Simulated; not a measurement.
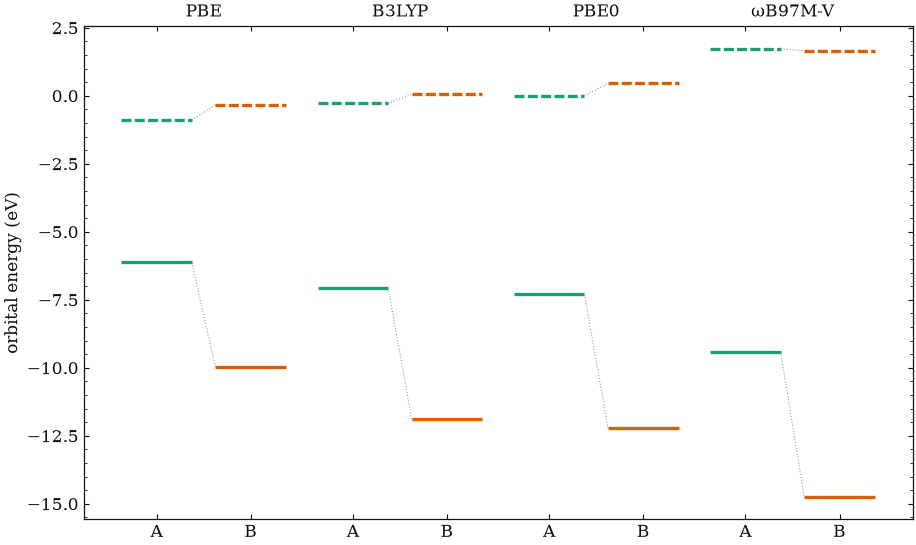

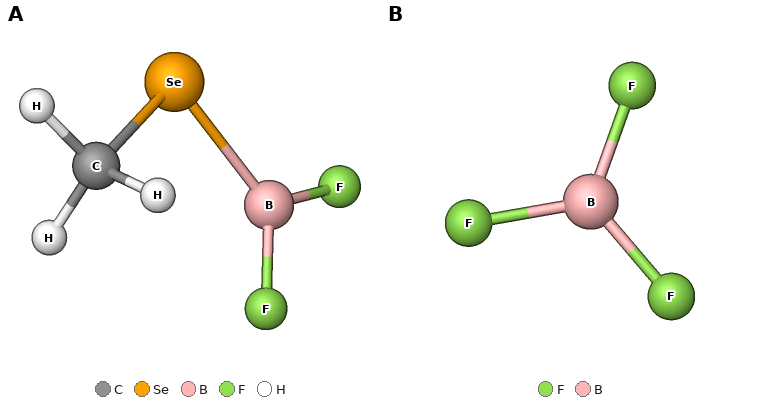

One change: A, CH₃BF₂Se (SMILES C[Se]B(F)F), becomes B, BF₃ (SMILES FB(F)F). CH₃Se (bound through Se) on B is replaced by F. HOMO (solid) and LUMO (dashed) computed in def2-TZVPP at PBE0-D4/def2-TZVP geometries, both minima by their frequencies, gas phase. Empty levels above zero depend strongly on the basis.

### What does the change do to HOMO and LUMO?

PBE: the HOMO falls by 3.86 eV, the LUMO rises by 0.56 eV, and the separation goes from 5.23 to 9.65 eV. B3LYP: the HOMO falls by 4.84 eV, the LUMO rises by 0.32 eV, and the separation goes from 6.78 to 11.94 eV. PBE0: the HOMO falls by 4.93 eV, the LUMO rises by 0.46 eV, and the separation goes from 7.29 to 12.68 eV. ωB97M-V: the HOMO falls by 5.32 eV, the LUMO falls by 0.08 eV, and the separation goes from 11.16 to 16.40 eV.

### Do the functionals agree on the effect?

Not on every direction; the HOMO shift lies between −5.32 and −3.86 eV and the LUMO shift between −0.08 and 0.56 eV, while the separations themselves differ by up to 6.7 eV between functionals.

Caveats: one conformer of each flexible molecule.
